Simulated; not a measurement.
## C2H11AsSi: geometry relaxation (part 2 of 3)

Continued. System: C2H11AsSi. Method: RKS PBE0-D4/def2-SVP. The input holds or restrains some coordinates.

Geometry of the input (Å):
```
Si -0.8689  -0.1131  -0.4670
C  1.2107  -1.0543  0.1317
H  -1.1440  -1.4779  -0.9498
H  -2.2860  0.4167  -0.4703
C  0.0354  1.1507  -1.5581
H  0.0553  -0.1902  0.8418
As -0.9310  0.8586  2.1188
H  1.1112  -1.9466  0.7438
H  1.9998  -0.4233  0.5372
H  1.5090  -1.3582  -0.8661
H  0.3524  0.6801  -2.4808
H  0.9192  1.5570  -1.0784
H  -0.6143  1.9765  -1.8243
H  -1.6339  -0.4266  2.4578
H  0.2852  0.3507  2.8637
```

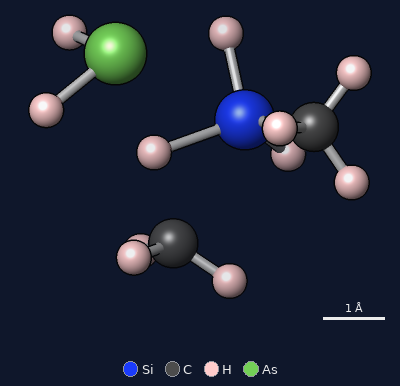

**Figure 1.** The geometry at step 11 of the log (ball-and-stick view, seen at a tilt).

Trajectory as extended XYZ, continued:
```
15
Properties=species:S:1:pos:R:3:forces:R:3 step=3 energy=-70944.44443
Si   -0.8501   -0.1026   -0.4746   -0.0098   0.3462   0.1867
C     1.2243   -1.0430    0.1432   -0.6616   0.3827   0.2586
H    -1.0881   -1.4988   -0.9539    0.0192  -0.0541  -0.0344
H    -2.2799    0.4115   -0.3488    0.0975  -0.0705  -0.0019
C     0.0512    1.1341   -1.5741   -0.1410  -0.0981   0.0553
H     0.0769   -0.2039    0.8950    0.8931  -0.6222  -0.5212
As   -0.9644    0.8634    2.1116   -0.0733   0.0311  -0.1746
H     1.1044   -1.9878    0.6941    0.0298   0.0209  -0.0396
H     2.0452   -0.4383    0.5619   -0.0617  -0.0057  -0.0088
H     1.4025   -1.2397   -0.9315   -0.0791   0.0547   0.2449
H     0.4006    0.6403   -2.4929    0.0260  -0.0305  -0.0231
H     0.9286    1.5554   -1.0655    0.0212   0.0125   0.0307
H    -0.6236    1.9539   -1.8551   -0.0191   0.0391  -0.0163
H    -1.7254   -0.4118    2.4639   -0.0062   0.0037   0.0185
H     0.2980    0.3673    2.8268   -0.0350  -0.0098   0.0253
15
Properties=species:S:1:pos:R:3:forces:R:3 step=4 energy=-70944.40759 accepted=F
Si   -0.8283   -0.0849   -0.4761   -0.2490  -0.9555   0.4308
C     1.2132   -1.0975    0.1368   -0.4741   0.8880   0.5371
H    -0.9678   -1.4880   -0.9912   -0.1727   0.0255  -0.1404
H    -2.2872    0.2604   -0.2837    0.0001   0.2104   0.0350
C    -0.0045    1.1466   -1.5694    0.3772   0.4428  -0.1186
H     0.1251   -0.1839    0.8899    0.7455  -0.6491  -0.6097
As   -0.8643    0.9571    2.0826   -0.0706  -0.0001  -0.1153
H     1.0489   -2.0595    0.6377   -0.0572  -0.0349  -0.0034
H     2.0308   -0.5329    0.6129    0.0469  -0.0611   0.0346
H     1.4322   -1.2340   -0.9309   -0.0964  -0.0001  -0.0357
H     0.4536    0.6851   -2.4557   -0.0216  -0.0886   0.0120
H     0.8000    1.6122   -0.9834    0.0925   0.1427  -0.0878
H    -0.6901    1.9382   -1.8964   -0.0863   0.0239  -0.0022
H    -1.7696   -0.2288    2.3963   -0.0073  -0.0021   0.0396
H     0.3080    0.3101    2.8305   -0.0268   0.0584   0.0239
15
Properties=species:S:1:pos:R:3:forces:R:3 step=5 energy=-70944.45409
Si   -0.8418   -0.1012   -0.4745   -0.0194  -0.0411   0.2860
C     1.2226   -1.0649    0.1408   -0.6671   0.5282   0.3760
H    -1.0521   -1.4978   -0.9777   -0.0108   0.0004  -0.0391
H    -2.2786    0.3611   -0.3236    0.0243   0.0249   0.0272
C     0.0320    1.1388   -1.5708    0.0613   0.0654  -0.0244
H     0.0982   -0.2006    0.8987    0.8214  -0.6360  -0.5793
As   -0.9260    0.9013    2.0989   -0.1012   0.0200  -0.1349
H     1.0867   -2.0279    0.6542    0.0011   0.0296  -0.0314
H     2.0488   -0.4861    0.5845   -0.0393  -0.0151  -0.0074
H     1.3960   -1.2164   -0.9367   -0.0174   0.0022   0.0947
H     0.4429    0.6450   -2.4661   -0.0111   0.0025   0.0384
H     0.8707    1.6006   -1.0279   -0.0199   0.0163  -0.0391
H    -0.6583    1.9331   -1.8916    0.0060  -0.0196   0.0082
H    -1.7394   -0.3416    2.4483   -0.0181   0.0094   0.0138
H     0.2983    0.3567    2.8434   -0.0101   0.0129   0.0113
15
Properties=species:S:1:pos:R:3:forces:R:3 step=6 energy=-70944.45804
Si   -0.8387   -0.1263   -0.4803    0.1209   0.0064   0.3040
C     1.2248   -1.0889    0.1398   -0.7352   0.5222   0.3977
H    -1.0304   -1.5123   -1.0268   -0.0161   0.0384  -0.0182
H    -2.2750    0.3223   -0.3041    0.0013  -0.0225   0.0276
C     0.0179    1.1465   -1.5505    0.0462   0.0400  -0.0614
H     0.1107   -0.2070    0.8929    0.7261  -0.6072  -0.5480
As   -0.8920    0.9407    2.0679   -0.0947  -0.0201  -0.1165
H     1.0669   -2.0640    0.6212    0.0055   0.0060  -0.0145
H     2.0475   -0.5336    0.6169   -0.0337   0.0097   0.0006
H     1.4159   -1.2090   -0.9356    0.0091  -0.0105  -0.0024
H     0.4650    0.6672   -2.4350    0.0045   0.0114  -0.0069
H     0.8252    1.6454   -0.9940   -0.0185  -0.0066  -0.0078
H    -0.6973    1.9117   -1.8853    0.0014  -0.0037  -0.0119
H    -1.7491   -0.2657    2.4404   -0.0110   0.0133   0.0278
H     0.3086    0.3730    2.8325   -0.0058   0.0230   0.0298
15
Properties=species:S:1:pos:R:3:forces:R:3 step=7 energy=-70944.46220
Si   -0.8315   -0.1395   -0.4862    0.2657  -0.0749   0.2231
C     1.2261   -1.1138    0.1352   -0.7613   0.5401   0.3722
H    -1.0157   -1.5120   -1.0752   -0.0147   0.0688  -0.0078
H    -2.2682    0.2886   -0.2797   -0.0015  -0.0172   0.0432
C     0.0071    1.1556   -1.5482    0.0501   0.0433  -0.0403
H     0.1248   -0.2135    0.8852    0.5899  -0.5751  -0.4613
As   -0.8628    0.9584    2.0492   -0.0944  -0.0196  -0.0194
H     1.0488   -2.1009    0.5853    0.0032   0.0294  -0.0103
H     2.0374   -0.5751    0.6505   -0.0370  -0.0070  -0.0114
H     1.4446   -1.2044   -0.9368    0.0243  -0.0098  -0.0409
H     0.4921    0.6842   -2.4178   -0.0163   0.0306   0.0144
H     0.7824    1.6949   -0.9802   -0.0663  -0.0476  -0.0246
H    -0.7313    1.8900   -1.9053    0.0335  -0.0272  -0.0090
H    -1.7635   -0.2045    2.4655    0.0361   0.0349  -0.0269
H     0.3099    0.3919    2.8587   -0.0111   0.0312  -0.0012
15
Properties=species:S:1:pos:R:3:forces:R:3 step=8 energy=-70944.46679
Si   -0.8215   -0.1553   -0.4937    0.4043  -0.1802   0.1149
C     1.2250   -1.1475    0.1358   -0.7600   0.5081   0.2162
H    -1.0045   -1.5036   -1.1432   -0.0083   0.0940  -0.0042
H    -2.2568    0.2444   -0.2291    0.0330  -0.0281   0.0263
C    -0.0090    1.1673   -1.5466    0.0941   0.0820  -0.0075
H     0.1312   -0.2348    0.8817    0.4389  -0.4079  -0.3246
As   -0.8228    0.9869    2.0222   -0.0849  -0.1026   0.0872
H     1.0265   -2.1506    0.5428    0.0137   0.0809  -0.0235
H     2.0148   -0.6270    0.7048   -0.0876  -0.0437  -0.0502
H     1.4881   -1.1982   -0.9317    0.0082  -0.0103   0.0399
H     0.5238    0.7104   -2.3982   -0.0661   0.0619   0.0657
H     0.7237    1.7527   -0.9609   -0.1448  -0.1138  -0.0811
H    -0.7733    1.8647   -1.9304    0.0929  -0.0779   0.0110
H    -1.7650   -0.1393    2.4631    0.1026   0.0924  -0.0454
H     0.3199    0.4300    2.8835   -0.0360   0.0452  -0.0247
15
Properties=species:S:1:pos:R:3:forces:R:3 step=9 energy=-70944.47353
Si   -0.8116   -0.1645   -0.5052    0.4900  -0.3356  -0.0068
C     1.2204   -1.1772    0.1385   -0.7554   0.4865  -0.0014
H    -1.0047   -1.4812   -1.2197    0.0108   0.1028   0.0190
H    -2.2425    0.2123   -0.1824    0.0817  -0.0505   0.0031
C    -0.0198    1.1776   -1.5491    0.1287   0.1167   0.0328
H     0.1322   -0.2517    0.8769    0.2827  -0.2123  -0.1449
As   -0.8042    0.9982    2.0013   -0.0110  -0.1327   0.1759
H     1.0078   -2.1857    0.5270    0.0187   0.1074  -0.0335
H     1.9886   -0.6607    0.7430   -0.1321  -0.0697  -0.0820
H     1.5240   -1.2137   -0.9226   -0.0270  -0.0149   0.1446
H     0.5445    0.7349   -2.3891   -0.0968   0.0677   0.0985
H     0.6811    1.7895   -0.9493   -0.1651  -0.1301  -0.1147
H    -0.7990    1.8501   -1.9496    0.1120  -0.0936   0.0217
H    -1.7438   -0.1201    2.4693    0.1125   0.1028  -0.0602
H     0.3272    0.4922    2.9109   -0.0495   0.0556  -0.0518
15
Properties=species:S:1:pos:R:3:forces:R:3 step=10 energy=-70944.48397
Si   -0.7953   -0.1883   -0.5363    0.6939  -0.7451  -0.3169
C     1.1942   -1.2581    0.1467   -0.6660   0.5130  -0.4195
H    -0.9745   -1.4335   -1.3969   -0.0161   0.2456   0.1175
H    -2.2239    0.1049   -0.1038    0.2697  -0.1144  -0.0374
C    -0.0453    1.2155   -1.5316    0.2099   0.1885   0.0879
H     0.1316   -0.2872    0.8639    0.0153   0.2402   0.2093
As   -0.7591    1.0360    1.9404    0.1935  -0.2478   0.3726
H     0.9517   -2.2660    0.5221    0.0157   0.1440  -0.0552
H     1.9156   -0.7372    0.8103   -0.2079  -0.1507  -0.1761
H     1.5842   -1.2960   -0.8964   -0.1689  -0.0023   0.4133
H     0.5896    0.8144   -2.3463   -0.1881   0.1053   0.1738
H     0.5778    1.8808   -0.8956   -0.2369  -0.2301  -0.2187
H    -0.8556    1.8309   -1.9688    0.1782  -0.1322   0.0474
H    -1.6599   -0.0933    2.4520    0.0989   0.1242   0.0109
H     0.3691    0.6773    2.9404   -0.1912   0.0617  -0.2088
15
Properties=species:S:1:pos:R:3:forces:R:3 step=11 energy=-70944.48606
Si   -0.7616   -0.2076   -0.5769    0.5720  -0.9449  -0.2792
C     1.1837   -1.3167    0.1680   -0.6853   0.4481  -0.8249
H    -0.9693   -1.3852   -1.5400    0.1228   0.3068   0.2143
H    -2.1754    0.0064   -0.0396    0.3560  -0.1762  -0.2475
C    -0.0606    1.2557   -1.5263    0.2559   0.2452   0.1383
H     0.1638   -0.2712    0.8408   -0.3262   0.4420   0.5131
As   -0.7811    1.0361    1.8903    0.6128  -0.2279   0.5494
H     0.8851   -2.3110    0.5457    0.0400   0.2073  -0.0806
H     1.8924   -0.8141    0.8602   -0.2563  -0.1376  -0.2090
H     1.6266   -1.3858   -0.8592   -0.2431   0.0102   0.5758
H     0.6210    0.8982   -2.3283   -0.2725   0.1370   0.2503
H     0.5006    1.9582   -0.8648   -0.2859  -0.3468  -0.3215
H    -0.8987    1.8226   -1.9834    0.2478  -0.1703   0.0731
H    -1.6253   -0.0690    2.5406    0.1478   0.0651  -0.1624
H     0.3989    0.7836    2.8728   -0.2857   0.1421  -0.1890
15
Properties=species:S:1:pos:R:3:forces:R:3 step=12 energy=-70944.51285
Si   -0.7562   -0.2264   -0.5953    0.7998  -1.0659  -0.4713
C     1.1522   -1.3788    0.1786   -0.7912   0.3169  -0.8311
H    -0.8958   -1.3447   -1.6400    0.0870   0.2944   0.2099
H    -2.1957   -0.1488   -0.0857    0.5286  -0.0378   0.0021
C    -0.0898    1.2957   -1.4800    0.2900   0.2955   0.0633
H     0.1700   -0.2885    0.8361   -0.3383   0.6362   0.4838
As   -0.7253    1.0937    1.8318    0.3034  -0.4574   0.6344
H     0.7968   -2.3619    0.5444    0.1153   0.2638  -0.1070
H     1.8482   -0.9062    0.9004   -0.2168  -0.0949  -0.1520
H     1.6421   -1.4699   -0.8256   -0.3300   0.0528   0.5525
H     0.6610    0.9897   -2.2458   -0.3731   0.1489   0.2981
H     0.3817    2.0338   -0.7817   -0.3004  -0.4560  -0.4394
H    -0.9390    1.8050   -1.9884    0.3176  -0.1729   0.1201
H    -1.5109   -0.0336    2.5293    0.1299   0.2185  -0.1064
H     0.4608    0.9409    2.8220   -0.2218   0.0579  -0.2570
15
Properties=species:S:1:pos:R:3:forces:R:3 step=13 energy=-70944.55166
Si   -0.7410   -0.2093   -0.6027    0.9062  -1.1981  -0.3054
C     1.1346   -1.4032    0.1885   -0.8820   0.4837  -0.6649
H    -0.8366   -1.3155   -1.6493   -0.0602   0.2091   0.0636
H    -2.1541   -0.1728   -0.0447    0.3743  -0.0483  -0.1216
C    -0.0999    1.3174   -1.4913    0.2226   0.2354   0.1041
H     0.1745   -0.2886    0.8380   -0.3467   0.6678   0.4794
As   -0.7283    1.0854    1.8382    0.3237  -0.3060   0.4218
H     0.7648   -2.3781    0.5528    0.0477   0.1979  -0.0744
H     1.8254   -0.9363    0.9135   -0.1073  -0.0821  -0.0852
H     1.6253   -1.5015   -0.8045   -0.1986   0.0438   0.3074
H     0.6640    1.0259   -2.2434   -0.2747   0.0795   0.2222
H     0.3402    2.0684   -0.7969   -0.2053  -0.3134  -0.3216
H    -0.9495    1.7984   -2.0195    0.2198  -0.1267   0.1050
H    -1.4952   -0.0500    2.5287    0.1195   0.1287  -0.0356
H     0.4759    0.9597    2.7926   -0.1391   0.0286  -0.0948
15
Properties=species:S:1:pos:R:3:forces:R:3 step=14 energy=-70944.59351
Si   -0.7302   -0.2266   -0.6326    1.4365  -1.0849  -0.1197
C     1.1136   -1.4429    0.1979   -1.1556   0.5416  -0.7332
H    -0.8395   -1.2320   -1.7573    0.0088  -0.0453  -0.0230
H    -2.0978   -0.2393   -0.0380   -0.0266  -0.1187   0.0269
C    -0.1025    1.3306   -1.4641    0.0147   0.0120   0.0428
H     0.1946   -0.2954    0.8495   -0.5899   0.8885   0.5307
As   -0.7641    1.0717    1.8062    0.4502  -0.2259   0.3570
H     0.7143   -2.4219    0.5021    0.0066   0.0582  -0.0289
H     1.7809   -1.0297    0.9713   -0.0901   0.0256  -0.0289
H     1.6438   -1.5045   -0.7661   -0.0262  -0.0178   0.0228
H     0.6604    1.0461   -2.2063   -0.0267   0.0515   0.0178
H     0.3070    2.0912   -0.7813   -0.0439  -0.1003  -0.0555
H    -0.9530    1.7802   -2.0060    0.0564  -0.0169   0.0083
H    -1.3903   -0.0738    2.5994    0.0324   0.0348  -0.0041
H     0.4629    1.1463    2.7252   -0.0467  -0.0021  -0.0129
15
Properties=species:S:1:pos:R:3:forces:R:3 step=15 energy=-70944.58870 accepted=F
Si   -0.7259   -0.2160   -0.6526    1.4019  -1.7849  -0.3653
C     1.0755   -1.4777    0.2031   -1.0959   0.7429  -0.7349
H    -0.7923   -1.2194   -1.7958   -0.0313   0.0747   0.0267
H    -2.0780   -0.3519   -0.0421   -0.0303   0.0321   0.0243
C    -0.1143    1.3491   -1.4634   -0.0270   0.1621   0.1627
H     0.2122   -0.2684    0.8181   -0.6588   0.7838   0.5684
As   -0.7639    1.0757    1.7897    0.4563  -0.1477   0.3829
H     0.6523   -2.4437    0.5115   -0.0701   0.0613   0.0152
H     1.7235   -1.0556    0.9869    0.0213  -0.0607  -0.0234
H     1.6236   -1.5682   -0.7474    0.0049   0.0267   0.0196
H     0.7254    1.1561   -2.1477   -0.0069  -0.1364   0.0712
H     0.1878    2.0733   -0.6975    0.0538   0.2193  -0.1221
H    -0.9308    1.7852   -2.0621   -0.0281  -0.0018   0.0602
H    -1.2989   -0.0596    2.6613    0.0306   0.0009  -0.0769
H     0.5039    1.2213    2.6380   -0.0202   0.0277  -0.0085
15
Properties=species:S:1:pos:R:3:forces:R:3 step=16 energy=-70944.60555
Si   -0.7232   -0.2249   -0.6454    1.4154  -1.3351  -0.1404
C     1.0976   -1.4640    0.2023   -1.1754   0.6277  -0.7811
H    -0.8164   -1.2181   -1.7876   -0.0012   0.0109  -0.0092
H    -2.0804   -0.3072   -0.0284    0.0190  -0.0495  -0.0029
C    -0.1095    1.3454   -1.4582   -0.0275   0.0114   0.0385
H     0.2081   -0.2830    0.8347   -0.6292   0.9000   0.5758
As   -0.7595    1.0783    1.7907    0.4494  -0.2337   0.3881
H     0.6762   -2.4328    0.5070   -0.0076   0.0485  -0.0127
H     1.7517   -1.0499    0.9848   -0.0317  -0.0018  -0.0123
H     1.6433   -1.5418   -0.7514   -0.0162  -0.0080   0.0223
H     0.6722    1.0890   -2.1891   -0.0017  -0.0012   0.0052
H     0.2706    2.0994   -0.7556   -0.0074  -0.0079  -0.0298
H    -0.9550    1.7867   -2.0128    0.0214  -0.0009   0.0070
H    -1.3480   -0.0684    2.6111    0.0207   0.0321  -0.0223
H     0.4724    1.1914    2.6980   -0.0281   0.0075  -0.0262
15
Properties=species:S:1:pos:R:3:forces:R:3 step=17 energy=-70944.61159
Si   -0.7112   -0.2365   -0.6677    1.4516  -1.4168  -0.0726
C     1.0821   -1.4952    0.2092   -1.2318   0.7010  -0.8619
H    -0.7846   -1.1842   -1.8511    0.0041   0.0079   0.0043
H    -2.0495   -0.3985   -0.0283    0.0159  -0.0191  -0.0159
C    -0.1239    1.3661   -1.4344    0.0005  -0.0107  -0.0413
H     0.2211   -0.2845    0.8247   -0.7082   0.9847   0.6193
As   -0.7577    1.0839    1.7589    0.4469  -0.2514   0.4053
H     0.6291   -2.4492    0.5104   -0.0101   0.0037  -0.0082
H     1.7210   -1.0895    1.0073    0.0028   0.0004  -0.0054
H     1.6496   -1.5897   -0.7290    0.0073  -0.0189   0.0070
H     0.6718    1.1322   -2.1582    0.0069   0.0145  -0.0016
H     0.2324    2.1167   -0.7172    0.0032   0.0001  -0.0175
H    -0.9660    1.8005   -1.9989   -0.0006  -0.0073   0.0103
H    -1.2991   -0.0391    2.6394    0.0071   0.0002  -0.0105
H     0.4852    1.2672    2.6351    0.0044   0.0118  -0.0114
15
Properties=species:S:1:pos:R:3:forces:R:3 step=18 energy=-70944.60842 accepted=F
Si   -0.6770   -0.2253   -0.6749    1.4215  -1.3409  -0.3074
C     1.0698   -1.5172    0.2464   -1.1950   0.7395  -0.8401
H    -0.7144   -1.1548   -1.8770    0.0229  -0.0093   0.0265
H    -2.0298   -0.4171   -0.0903   -0.0737  -0.0256   0.0879
C    -0.1343    1.3989   -1.4372   -0.0238   0.0142   0.0218
H     0.2196   -0.2722    0.8057   -0.6203   0.9228   0.6467
As   -0.7732    1.0691    1.7643    0.4700  -0.2581   0.2799
H     0.5617   -2.4146    0.6209   -0.0074  -0.0424   0.0023
H     1.7291   -1.0863    1.0118    0.0383   0.0128   0.0231
H     1.6256   -1.7177   -0.6814   -0.0143   0.0136  -0.0181
H     0.6327    1.2105   -2.2033    0.0175  -0.0309   0.0219
H     0.2259    2.1535   -0.7244   -0.0065  -0.0255  -0.0272
H    -1.0169    1.8115   -1.9553    0.0049   0.0199   0.0057
H    -1.2282   -0.1102    2.6173   -0.0049   0.0127   0.0586
H     0.5095    1.2721    2.5774   -0.0292  -0.0027   0.0185
```

Time and hardware: the PBE0-D4/def2-SVP run behind this (15 atoms in its input) took 43 s on 8 threads of Arm Neoverse V2. Launch command: `dft run in.yaml --threads 8 --pin off --events-out ev --progress --plain --max-ram 19148MiB`. The host was shared, and the program was a development build.
